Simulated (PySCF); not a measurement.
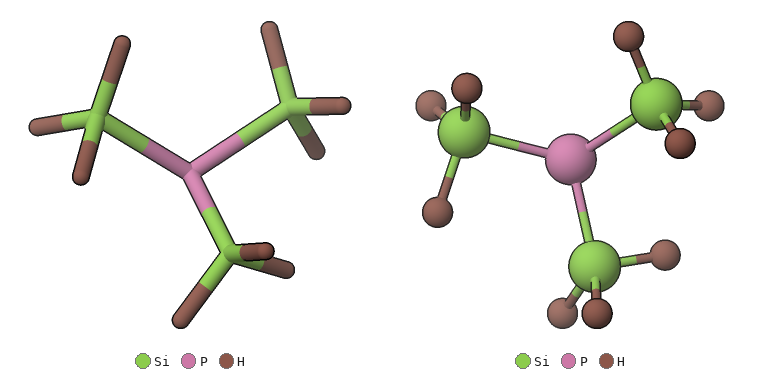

Two views of one molecule.

Geometry: a frame of a GFN2-xTB molecular-dynamics simulation, not a minimum.

What does the picture show?

It has 13 atoms: 9 hydrogen, 1 phosphorus and 3 silicon (H9PSi3). SMILES: `[SiH3]P([SiH3])[SiH3]`. It has no ring. Among its groups: Si–H bond. Coordination, clear cases only: 1 P trigonal pyramidal.

The PBE0/pcSseg-1 NMR shielding run behind this (13 atoms in its input) took 27 s of wall time on one thread (processor not recorded).
